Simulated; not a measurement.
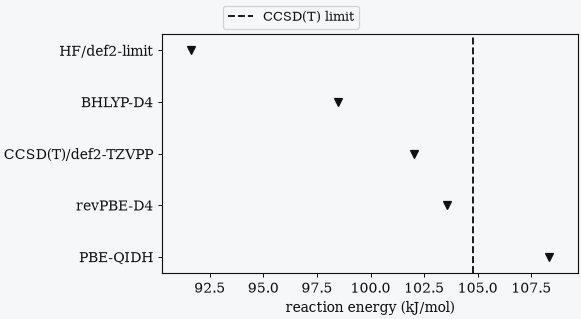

Electronic reaction energy of C₂H₈B₂ (CBBC) + SnH₄O₃ ([OH][SnH]([OH])[OH]) → CH₆O₃Sn (C[O][SnH]([OH])[OH]) + CH₆B₂ (BBC) (SMILES in brackets) at several levels (functionals in def2-TZVPP unless a basis is named), isolated molecules at PBE0-D4 triple-zeta geometries, minima by their frequencies, no zero-point or thermal terms. The line is frozen-core CCSD(T) at the basis limit (MP2 extrapolated from triple and quadruple zeta, plus CCSD(T) less MP2 in a smaller set). PBE-QIDH holds a correlation term that converges slowly with the basis, so part of the distance to the limit is basis error. No dispersion term is added to PBE-QIDH. The distance of CCSD(T)/def2-TZVPP to the limit includes basis error. Core potentials past Kr.

Question: What do zero-point energy and temperature add?

Answer: Zero-point change −1.4 kJ/mol; at 298.15 K and 1 bar the CCSD(T) limit plus thermal terms gives an enthalpy of reaction of 103.4 and a free energy of 99.4 kJ/mol (harmonic PBE0-D4 modes, ideal gas).

Question: Give the values.

Answer:
| level | kJ/mol | less CCSD(T) limit |
| --- | --- | --- |
| HF/def2-limit | 91.6 | −13.1 |
| BHLYP-D4 | 98.5 | −6.3 |
| CCSD(T)/def2-TZVPP | 102.0 | −2.7 |
| revPBE-D4 | 103.6 | −1.2 |
| PBE-QIDH | 108.3 | 3.6 |
| CCSD(T) limit | 104.8 | 0.0 |

Caveats: outer-core shells are correlated without core-valence functions, which makes the correlated values less sure; spin-orbit coupling is left out, and with Sn it can shift these values; one conformer of each flexible molecule.
